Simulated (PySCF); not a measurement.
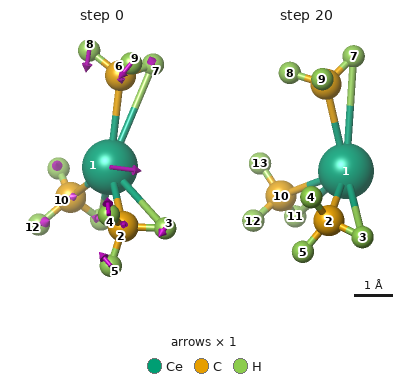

The structure of C3H9Ce before (left) and after (right) a relaxation, at one scale. The purple arrows give the displacements, at their true length.

A ball-and-stick model, seen from a free direction.

The start is a saddle point found before, displaced along its imaginary mode.

Theory: PySCF 2.14.0, RKS r2SCAN, Ce lcecp-1-SVP with ECP47, C def2-SVP, H def2-SVP; non-relativistic Hamiltonian with scalar-relativistic core potentials; density fitting.

Input file:
```
mol = gto.M(atom='''
Ce     0.00000    -0.00000    -0.03426
C      2.50266    -0.02904     0.11486
H      2.85416     0.35431    -0.89459
H      2.98099     0.66947     0.86205
H      2.99101    -1.02453     0.25000
C     -1.22618     2.18189     0.11486
H     -1.73392     2.29462    -0.89459
H     -2.07027     2.24688     0.86205
H     -0.60823     3.10255     0.25000
C     -1.27648    -2.15285     0.11486
H     -1.12024    -2.64893    -0.89459
H     -0.91072    -2.91635     0.86205
H     -2.38277    -2.07802     0.25000''',
    basis={'Ce': 'lcecp-1-SVP', 'C': 'def2-SVP', 'H': 'def2-SVP'},
    ecp={'Ce': 'lcecp-1-SVP'},
    charge=0, spin=0)
mf = dft.RKS(mol, xc='R2SCAN')
mf.grids.atom_grid = (50, 194)  # f atoms: at least (60, 302), unpruned
mf = mf.density_fit()  # Ce AutoAux, C def2-universal-JKFIT, H def2-universal-JKFIT
mf.conv_tol = 1e-08; mf.max_cycle = 55
mf.kernel(dm0)
# quasi-Newton relaxation in Cartesian coordinates to a largest gradient under 0.00045 Eh/bohr, steps kept in the point group
```

Command:
```bash
OMP_NUM_THREADS=2 python run.py
```

Summarise the run.

Ce1 moves most after the best rigid fit: 0.93 Å. Largest moves by element: Ce 0.93 Å, H 0.64 Å, C 0.25 Å. Among the contacts that change: Ce1–H11 3.002 → 3.101 Å, Ce1–C10 2.507 → 2.474 Å, C10–H11 1.136 → 1.110 Å, C10–H12 1.129 → 1.109 Å. Bond angles that change, for instance: C2–Ce1–C6 119.6° → 105.2°, Ce1–C10–H11 104.6° → 114.4°, Ce1–C10–H12 117.1° → 110.5°. After 20 geometry steps the energy has fallen by 5.70 kcal/mol. Largest force component: 0.53 eV/Å at the start, 0.012 eV/Å at the end.

Timing: the PySCF run behind this (13 atoms in its input) needed 1.8 min of wall time on 2 threads of AMD EPYC 9R45 (Zen 5). The host was shared with other jobs.
